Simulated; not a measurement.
# Molecular dynamics, with input and output: MgH$_{20}$Cl$_{2}$O$_{10}$ (part 3 of 3)

Continued. System: MgH$_{20}$Cl$_{2}$O$_{10}$ (disordered cell, 33 atoms in the cell). Method: DFT PBE-D3(BJ), scalar-relativistic, plane waves, PAW, no spin polarisation; cutoff 420 eV, 1×1×1 k-mesh, Fermi–Dirac smearing of 0.02 eV. It belongs to a series of runs on one base structure; here: dynamics from the last frame of the run before.

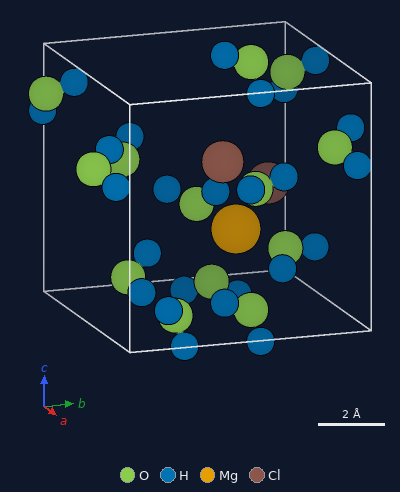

Figure 1. The geometry at step 314 of the log (spheres-only view of the cell of the calculation, seen slightly off an axis).

### Trajectory as extended XYZ, continued
```
33
Lattice="7.8068 0.0000 0.0000 0.0000 7.8068 0.0000 0.0000 0.0000 7.8068" Properties=species:S:1:pos:R:3:forces:R:3 step=200 time_fs=100.0 energy=-10085.19022 temperature=356.4
O     5.6478    7.6068    5.2568   -0.1521  -0.3259   0.3729
H     6.1762    8.2107    4.7216    0.1537   0.2993  -0.2080
H     5.4735    8.0908    6.0837   -0.0450  -0.0212  -0.2776
O     6.0577    2.3216    8.3768    0.0334  -0.3775   0.0678
H     6.4879    1.4997    8.6980   -0.0805   0.4319  -0.0867
H     6.3068    2.4295    7.4226    0.2405  -0.0265  -0.0300
O     2.0157    1.8187    4.3930   -1.0769   2.0119   1.2031
H     1.1694    2.2054    4.8561    1.2756  -0.3080  -0.6902
H     1.6536    1.0501    3.9684   -0.4200  -1.2663  -0.8971
O     4.8343    4.7793    0.1583    0.5617  -0.2988   0.3714
H     5.4563    4.1183    0.5575   -0.4882   0.4123  -0.0209
H     5.1712    4.8257   -0.7517   -0.1929   0.1201  -0.1805
O     4.7778    5.0193    4.0977   -0.0174  -0.2654  -0.0629
H     4.9584    5.9377    4.3278   -0.1750   0.9128   0.0604
H     5.5551    4.5865    4.4976    0.1496  -0.7182  -0.0483
O     1.1891    5.0889    7.8291    0.0385   1.2228  -0.7672
H     1.4172    5.9761    7.3430   -0.4210  -0.9338   0.2368
H     0.3792    4.8045    7.3521    0.1907  -0.3673   0.0623
O     3.4576    1.5641    1.3239    1.2286   1.7712  -0.1946
H     2.9790    2.1001    1.9863   -0.1358  -0.4651  -0.0923
H     4.2317    2.2286    1.0954   -1.1680  -1.9809   0.0640
O     3.2263    6.6019    1.5905   -1.1947   2.9538   0.3705
H     3.3209    7.6431    1.4179    0.1267  -1.8985   0.4321
H     3.9238    6.1058    1.1916    1.7353  -0.7363  -1.0778
O     1.3124    7.4359    6.4988    0.5824  -0.1176   0.9587
H     0.7815    7.5855    5.7158   -0.3407   0.1386  -0.4964
H     1.5746    8.3013    6.8679   -0.1126  -0.2251  -0.3304
O     2.4356    4.2150    3.0396    0.0841  -0.7193  -0.0844
H     3.3274    4.4779    3.3909    0.4017   0.1925   0.3649
H     2.2800    3.2952    3.3997   -0.3015   0.1996   0.3376
Mg    1.6071    5.5477    1.8943   -0.3377   0.2592   0.2266
Cl    8.0562   -0.5944    2.7317   -0.1629   0.1527   0.1645
Cl    7.1396    3.2214    5.5462    0.0207  -0.0272   0.2517
33
Lattice="7.8068 0.0000 0.0000 0.0000 7.8068 0.0000 0.0000 0.0000 7.8068" Properties=species:S:1:pos:R:3:forces:R:3 step=229 time_fs=114.5 energy=-10085.03325 temperature=263.4
O     5.6651    7.6409    5.2588   -0.2000   0.5697   0.3733
H     6.0824    8.3466    4.7234   -0.0627  -0.2367   0.1303
H     5.2328    8.1464    5.9885    0.2437  -0.4063  -0.5436
O     6.0710    2.2856    8.3804   -1.3741   1.9024  -1.1244
H     6.6060    1.6543    8.7926    1.6264  -1.8195   1.1147
H     6.4719    2.4900    7.4970   -0.0730  -0.1388   0.0168
O     2.0760    1.8649    4.3708    1.0004  -0.9003  -1.0850
H     1.1829    2.0996    4.6390   -1.1707   0.0509   0.3312
H     1.9961    1.0755    3.7551   -0.3656   0.8145   0.9344
O     4.8192    4.8303    0.2137   -0.1502   0.7047  -1.0159
H     5.3398    4.3120    0.8162    0.6365  -0.8472   0.8057
H     5.3146    4.7312   -0.6311   -0.3780   0.1678   0.3154
O     4.7918    5.0501    4.1008    1.4047  -1.0334   1.6260
H     5.0782    5.9464    4.3934   -0.3281   0.1514  -0.2284
H     5.4060    4.4778    4.7222   -1.1125   0.7267  -1.5561
O     1.2095    5.1264    7.8349   -0.8980  -1.4936   0.2634
H     1.3545    5.8822    7.2477    0.1501   1.1796  -0.5042
H     0.4597    4.6257    7.4167    0.6007   0.1342   0.1988
O     3.4948    1.5216    1.3277   -2.2024  -1.2715   0.7600
H     3.0031    1.8463    2.1100    0.1845   0.0694  -0.4069
H     4.2658    2.0515    1.2937    1.9645   1.0693  -0.4060
O     3.3143    6.5983    1.5030    0.5192  -1.6893  -0.1688
H     3.5115    7.5317    1.5688    0.0839   1.6132  -0.0622
H     4.1203    6.1521    1.0982   -0.6381   0.0383  -0.0215
O     1.3579    7.4546    6.5240   -1.1267  -0.3056  -2.0006
H     0.8137    7.4513    5.6596    0.9846  -0.0805   1.5558
H     1.3549    8.3881    6.7706    0.1620   0.2078   0.2292
O     2.4851    4.1106    2.9953   -0.1651   1.1679  -1.5090
H     3.2851    4.3915    3.4547    1.6691   0.9051   0.5553
H     2.1743    3.4419    3.5831   -1.0212  -2.0154   1.1297
Mg    1.7037    5.5203    1.9129   -0.3755   0.9484  -0.1104
Cl    8.0190   -0.6015    2.7443    0.3940  -0.2393   0.0186
Cl    7.1137    3.2243    5.5026    0.0174   0.0562   0.3844
33
Lattice="7.8068 0.0000 0.0000 0.0000 7.8068 0.0000 0.0000 0.0000 7.8068" Properties=species:S:1:pos:R:3:forces:R:3 step=257 time_fs=128.5 energy=-10084.97290 temperature=267.6
O     5.7048    7.6425    5.2962   -0.3140  -0.0851   0.2185
H     5.9657    8.3703    4.7117    0.2118   0.0625  -0.1671
H     5.1651    8.0925    5.9711    0.0316  -0.1267  -0.0653
O     6.0902    2.2381    8.3634    2.6454  -1.5707  -0.5180
H     6.8570    1.6029    8.6976   -2.1492   1.5197  -0.5520
H     6.4039    2.3940    7.3876   -0.6115   0.0317   1.1254
O     2.0601    1.8829    4.3966   -2.7743   1.8958   0.8114
H     1.0145    2.0882    4.5128    2.3864  -0.2591   0.1194
H     2.0367    1.0181    4.0151   -0.0303  -1.5268  -0.7750
O     4.8370    4.8924    0.2392    0.9359  -0.1414  -1.4073
H     5.2937    4.2773    0.8549    0.0795   0.1615  -0.6223
H     5.3083    4.8464   -0.6654   -0.7485  -0.1316   1.8769
O     4.8374    5.0818    4.0447   -1.6859   1.2902  -0.9973
H     5.0518    5.9680    4.4240    0.2030  -0.4135  -0.0662
H     5.4093    4.4170    4.3797    1.5621  -1.0082   0.9787
O     1.1933    5.0992    7.8537   -0.2852  -0.5329   0.1231
H     1.0961    5.8962    7.2864    0.1615   0.4914  -0.1551
H     0.6366    4.3968    7.4673   -0.0305  -0.0079  -0.2470
O     3.4826    1.5020    1.3585    2.0492  -0.1827  -1.2242
H     3.1611    1.8971    2.1741    0.2445   0.4843   0.2756
H     4.4618    1.8322    1.1176   -2.0920  -0.5715   0.7169
O     3.3581    6.5882    1.4910    0.6573   0.7535  -0.4119
H     3.4378    7.6196    1.4525   -0.0903  -1.0576   0.0093
H     4.1230    6.1469    0.9631   -0.9082   0.3880   0.5323
O     1.3810    7.5110    6.5079    1.0511  -1.6679   1.2035
H     0.8605    7.4792    5.7335   -1.2309  -0.0136  -1.8192
H     1.3643    8.4077    6.7954    0.0371   1.3695   0.5035
O     2.5469    4.0341    3.0003    0.2143   0.5646  -0.4547
H     3.4405    4.3648    3.3086   -0.0051   0.1729   0.3951
H     2.3080    3.2508    3.5713   -0.0100  -0.1850   0.0763
Mg    1.7502    5.4860    1.8980   -0.0819   0.8958   0.3907
Cl    8.0371   -0.5907    2.7984    0.5166  -0.4183  -0.1478
Cl    7.1189    3.2158    5.5012    0.0606  -0.1812   0.2736
33
Lattice="7.8068 0.0000 0.0000 0.0000 7.8068 0.0000 0.0000 0.0000 7.8068" Properties=species:S:1:pos:R:3:forces:R:3 step=286 time_fs=143.0 energy=-10084.99644 temperature=301.3
O     5.6751    7.5378    5.3017   -1.1718   0.0908   1.1454
H     6.1025    8.1449    4.6982    0.4250   0.5386  -0.5451
H     5.0812    8.1254    5.8476    0.6977  -0.6554  -0.6803
O     6.1389    2.1413    8.3582   -3.8782   1.7080  -0.3111
H     6.9237    1.7676    8.5924    3.6288  -1.9793   1.4045
H     6.3197    2.5513    7.5050    0.2003   0.2323  -1.2843
O     2.0354    1.8416    4.4904    0.5710  -0.6904  -1.1703
H     1.2233    2.2425    4.8129   -1.1453   0.7169   0.7265
H     1.6656    1.0659    3.9854    0.4051   0.2974   0.1163
O     4.8761    4.9369    0.2124   -0.5049  -0.2517   1.4371
H     5.3281    4.1812    0.6276    0.0108   0.0201   0.0599
H     5.2592    5.0303   -0.6400    0.6857   0.0989  -1.6519
O     4.7997    5.1373    3.9634    1.5665   0.2882   0.6925
H     4.9357    6.0579    4.3310   -0.2617  -0.4786  -0.2492
H     5.7070    4.7335    4.1765   -1.4218   0.0705  -0.1956
O     1.1464    5.0654    7.9026   -0.6879   0.4554  -0.6876
H     0.9688    5.8615    7.3085    0.6307   0.0317   0.4683
H     0.4615    4.4440    7.5921    0.0481  -0.4123  -0.1098
O     3.4493    1.4983    1.2855   -1.6755   0.6640   1.5455
H     3.3638    2.1532    2.0378   -0.4942  -0.8332  -0.7228
H     4.3397    1.7004    1.0681    2.2999   0.1649  -1.0702
O     3.4013    6.6019    1.5427   -0.5241  -1.3107   0.4098
H     3.4603    7.5372    1.3766   -0.1530   1.8779   0.0481
H     4.1065    6.1563    1.0337    0.5017  -0.5422  -0.2536
O     1.3265    7.5120    6.5359   -1.1512   1.0681  -0.3090
H     0.6978    7.5397    5.7365    1.0548   0.2353   1.4277
H     1.2764    8.4231    6.9890   -0.0349  -1.7579  -1.0953
O     2.5569    4.0265    3.0148    0.7883  -0.4881   1.3442
H     3.3166    4.4334    3.5935   -0.3375  -0.3167  -0.8864
H     2.3690    3.1315    3.5332   -0.2944   0.8969  -0.4730
Mg    1.8009    5.5137    1.9051   -0.2036   0.4446   0.5692
Cl    8.1349   -0.6163    2.8746    0.3560  -0.2814  -0.0515
Cl    7.1156    3.2108    5.5005    0.0697   0.0972   0.3521
33
Lattice="7.8068 0.0000 0.0000 0.0000 7.8068 0.0000 0.0000 0.0000 7.8068" Properties=species:S:1:pos:R:3:forces:R:3 step=314 time_fs=157.0 energy=-10085.17317 temperature=318.1
O     5.5587    7.4296    5.2519    0.8786  -0.7491  -0.4821
H     6.2978    7.8976    4.8227   -0.1447  -0.0679  -0.1650
H     5.0770    8.1142    5.6915   -0.7816   0.9754   0.5741
O     6.1173    2.0760    8.3692    1.5555  -1.1965   1.2509
H     6.9138    1.5650    8.7674   -1.7677   0.9842  -0.7255
H     6.3935    2.2730    7.4526    0.2096   0.2129  -0.6584
O     2.0232    1.8152    4.4933   -1.9120   0.4415   0.0525
H     1.2787    2.3269    4.9834    0.8290  -0.6494  -0.4762
H     1.4769    1.1192    4.0246    0.6352   0.3461   0.2557
O     4.9019    4.9540    0.1894    1.0272   0.0625  -1.4634
H     5.0593    4.0411    0.5214    0.2762   0.4980  -0.4412
H     5.4258    5.0774   -0.6829   -1.0359  -0.6302   1.8162
O     4.7581    5.1512    3.9505   -1.8852  -0.6181  -1.0234
H     4.8599    6.0371    4.2761    0.2134   1.4194   0.5891
H     5.5580    4.7081    4.1547    1.6365  -1.0881   0.5894
O     1.0961    5.0340    7.9396   -0.9334  -1.5241   0.2296
H     1.0672    5.8901    7.4692   -0.2806   0.4293  -0.9177
H     0.3954    4.3907    7.5559    1.2101   1.2963   0.2770
O     3.5045    1.4776    1.1772    1.3214  -0.7213  -0.8274
H     3.3388    2.1548    1.8370   -0.0225   0.4665   0.4870
H     4.5002    1.5636    0.9339   -1.3262   0.1382   0.3804
O     3.4694    6.5739    1.6395   -1.2685   0.1656   0.6776
H     3.4022    7.5520    1.5792    0.3998   0.5980  -0.1993
H     4.2549    6.2026    1.2169    0.6849  -0.3821  -0.6166
O     1.2033    7.4458    6.5546   -0.5355  -2.5577  -0.4881
H     0.5468    7.5716    5.8551    0.0287   0.0347  -0.0770
H     1.4142    8.2827    6.8912    0.6028   2.2365   0.7693
O     2.5755    4.0226    3.0369   -1.6976  -0.1925  -1.3332
H     3.3083    4.3806    3.5764    0.9279  -0.0244   0.7217
H     2.0813    3.2404    3.4457    0.9856   0.4140   0.3446
Mg    1.8167    5.5640    1.9242    0.1101  -0.4475   0.3568
Cl    8.1972   -0.6934    2.8872   -0.1048   0.2042   0.1115
Cl    7.1190    3.2485    5.5537    0.1636  -0.0743   0.4114
33
Lattice="7.8068 0.0000 0.0000 0.0000 7.8068 0.0000 0.0000 0.0000 7.8068" Properties=species:S:1:pos:R:3:forces:R:3 step=343 time_fs=171.5 energy=-10085.17332 temperature=277.9
O     5.4347    7.3617    5.2456    1.7527   1.1783  -0.7615
H     6.2349    7.7058    4.7012   -1.6786  -0.7418   0.9449
H     5.0829    8.1652    5.6807    0.0342  -0.2673  -0.2247
O     6.0697    2.0407    8.3876   -0.4213  -0.1974   0.8435
H     6.6041    1.4528    8.9487    0.2154   0.0964  -0.2083
H     6.5455    2.2366    7.5664    0.4503   0.0974  -0.7702
O     1.9883    1.7517    4.4348    1.0598   0.1088  -0.4174
H     1.3598    2.1546    5.0345   -1.0300   0.4090   0.5624
H     1.6094    0.8974    4.1693   -0.1851  -0.1761  -0.3587
O     4.9572    4.8921    0.1256   -0.3877   0.3073   0.2503
H     5.1259    4.0085    0.4535   -0.0043  -0.7346   0.9390
H     5.4449    4.7982   -0.6905    0.4823   0.5016  -1.1394
O     4.7490    5.1568    3.9240    0.8261  -0.5431   1.3498
H     4.8677    6.0039    4.4881   -0.1886  -1.0344  -0.7624
H     5.3350    4.4619    4.3790   -0.6320   1.1098  -0.5927
O     1.0209    5.0352    8.0026    0.0839   0.7787  -0.6359
H     0.9087    5.7252    7.2792    0.3877   0.1929   0.9251
H     0.6660    4.2701    7.5295   -0.2680  -0.8060   0.0105
O     3.5224    1.4770    1.0756   -3.6019  -1.3450   0.2355
H     3.2097    2.1438    1.6972    0.0996   0.2580   0.3229
H     4.4205    1.5956    0.9111    3.3396   0.9622  -0.6586
O     3.4960    6.6392    1.7155    0.1919   1.7187  -0.8025
H     3.5339    7.6483    1.4518   -0.5320  -1.0354   0.6882
H     4.1927    6.2493    1.1492    0.2515  -0.6421  -0.0575
O     1.1176    7.4001    6.5709    0.3527   1.0879   0.4340
H     0.5388    7.6377    5.8214    0.2156   0.0072   0.2664
H     1.4746    8.2631    6.9463   -0.5690  -1.3331  -0.6542
O     2.5758    4.0332    3.0358   -0.6293   0.5680  -1.3915
H     3.3686    4.4150    3.4811    1.1174   0.2914   0.7106
H     2.2340    3.2723    3.5290   -0.2620  -0.8265   0.5294
Mg    1.8614    5.5847    2.0007   -0.1380  -0.3915  -0.4586
Cl    8.2150   -0.7599    2.9026   -0.4244   0.5259   0.4398
Cl    7.1086    3.2763    5.6026    0.0913  -0.1252   0.4416
33
Lattice="7.8068 0.0000 0.0000 0.0000 7.8068 0.0000 0.0000 0.0000 7.8068" Properties=species:S:1:pos:R:3:forces:R:3 step=371 time_fs=185.5 energy=-10085.10341 temperature=296.7
O     5.3755    7.3679    5.2329   -1.5575  -0.4428   1.6776
H     5.9803    7.6314    4.5763    1.5780   0.6905  -1.5244
H     5.1954    8.1593    5.7716    0.0735  -0.1001  -0.1783
O     6.0460    2.0051    8.3936   -0.2971  -0.3117   0.8362
H     6.5380    1.4086    9.0059   -0.0246   0.5746  -0.6675
H     6.6222    2.4986    7.7800    0.4612  -0.2262  -0.5366
O     1.9601    1.7264    4.4857   -0.3698  -0.7368  -1.4428
H     1.0305    2.0471    4.5792   -0.0384   0.2987   0.4257
H     1.8247    0.9523    3.8463    0.1992   0.7554   0.8153
O     5.0346    4.8438    0.0894    0.4045  -0.6407   0.0860
H     5.3095    4.0600    0.6445   -0.0904   0.9415  -0.7878
H     5.5812    4.7857   -0.7460   -0.3601  -0.1100   0.9167
O     4.7108    5.1069    3.9575   -1.1606  -0.0591  -2.0198
H     4.6184    5.9629    4.3758    0.1616   0.9591   0.7552
H     5.2104    4.5422    4.5071    1.6071  -1.1789   1.4938
O     0.9833    5.0428    8.0501    0.4771   0.6013   0.6516
H     0.9903    5.7713    7.3701   -0.1082  -0.0361   0.0680
H     1.0856    4.2090    7.5806   -0.1429  -0.3407  -0.5609
O     3.5264    1.4552    1.0127    0.7544   0.7522  -0.4109
H     3.1035    2.0636    1.6450    0.1463  -0.0658  -0.1053
H     4.4246    1.9061    0.7406   -1.1313  -0.9987   0.5049
O     3.5305    6.6835    1.6946    0.3284   0.1090  -0.7292
H     3.5096    7.6597    1.3978    0.0759  -0.4188   0.2791
H     4.2348    6.2326    1.1492   -0.2288   0.1052   0.1779
O     1.0781    7.4211    6.5926   -0.0082  -1.0664   1.1106
H     0.7933    7.7269    5.7456   -0.4510   0.2073  -1.2873
H     1.6019    8.1441    6.9287    0.5567   0.5817   0.3505
O     2.6178    4.0932    3.0721   -1.0675  -1.9447  -0.2980
H     3.4760    4.3741    3.4751    1.1416   0.6760   0.5772
H     2.4110    3.1919    3.4898   -0.2301   0.6928  -0.0377
Mg    1.9265    5.5494    2.0382   -0.3437   0.2324  -0.7214
Cl    8.2497   -0.8061    2.9121   -0.3256   0.5940   0.3284
Cl    7.1212    3.3017    5.6171   -0.0296  -0.0942   0.2531
33
Lattice="7.8068 0.0000 0.0000 0.0000 7.8068 0.0000 0.0000 0.0000 7.8068" Properties=species:S:1:pos:R:3:forces:R:3 step=400 time_fs=200.0 energy=-10085.27650 temperature=332.9
O     5.3247    7.4149    5.2164    0.5151   0.4635  -0.5648
H     5.9385    7.5844    4.4656   -0.1405  -0.3424   0.2626
H     5.4798    8.2176    5.7419   -0.2405   0.0281   0.2388
O     6.1300    2.0558    8.4381    0.5964   0.1739  -0.8325
H     6.7726    1.5038    8.9190   -0.1303  -0.0131  -0.0702
H     6.5632    2.2581    7.5390   -0.4945   0.0004   0.7835
O     1.9206    1.7569    4.4203    0.0879   0.6229   0.1080
H     0.9697    1.9846    4.5597    0.0745  -0.1587   0.0588
H     1.9680    1.0502    3.7557   -0.4646  -0.2401  -0.0610
O     5.1239    4.7893    0.0874   -1.6717   1.0557   0.6063
H     5.4976    4.2423    0.7755    0.7230  -0.6200   0.1877
H     5.7131    4.8002   -0.6669    0.7735  -0.2597  -0.4639
O     4.7175    5.0804    3.9751    1.3698  -0.5811   1.1473
H     4.4989    5.9901    4.2670    0.3849  -0.1485   0.3658
H     5.3393    4.6579    4.6677   -0.6717   0.7152  -1.0164
O     0.9687    5.0077    8.0965    0.6384   0.5671  -1.1698
H     0.9501    5.8730    7.5189   -0.0770  -0.9411   0.4940
H     1.1568    4.2768    7.4437   -0.4503   0.6837   0.5196
O     3.4756    1.4139    0.9519    0.5121   1.0070   0.5461
H     3.1234    2.0194    1.6368   -0.2967  -0.2298  -0.1102
H     4.3808    1.8430    0.8397   -0.1596  -0.7838  -0.3581
O     3.5483    6.6751    1.6262    0.2385  -2.2137  -0.0677
H     3.6066    7.6420    1.4967    0.1735   0.8497  -0.6067
H     4.2233    6.1396    1.0991   -0.1747   0.8743   0.1342
O     1.0029    7.4077    6.6558    0.0431  -0.6241  -1.3747
H     1.1659    7.3212    5.6695   -0.4787  -0.0578   1.0802
H     1.6581    8.0732    6.8851    0.4134   0.4292   0.3982
O     2.7161    4.0837    3.1376   -1.3650  -0.8474  -0.5932
H     3.5593    4.3596    3.6305    0.5530   0.3527   0.0739
H     2.3138    3.3275    3.6522    0.0555   0.0422  -0.1854
Mg    1.9686    5.5046    1.9817   -0.2031   0.0499   0.1533
Cl    8.2956   -0.8304    2.9460   -0.0806   0.2600   0.2022
Cl    7.1179    3.3372    5.6433   -0.0530  -0.1143   0.1141
```

### Key numbers

- outcome: finished
- mean temperature over the second half: 303 K
- trajectory: 400 steps, 200 fs
- ensemble: nvt_langevin
- temperature in the input: 300.0 K
- time step: 0.5 fs
- electrons treated: 104
- potential energy (free energy of the electrons) (last step): −10085.2765 eV
- Fermi energy (last step): −0.428 eV
- largest force (length of the vector) (last step): 2.228 eV/Å
- wall time: 18 min
- peak memory: 0.47 GiB

### Remarks

The input asks for low accuracy. The k-point mesh may be coarse for a cell of this size, so the results may not be converged. So short a trajectory is not equilibrated. The logged temperature at the start can lie below the typed one, since it is counted over all degrees of freedom.

Hardware used: one thread of Arm Neoverse V1. The host was shared with other jobs. The program was a development build.
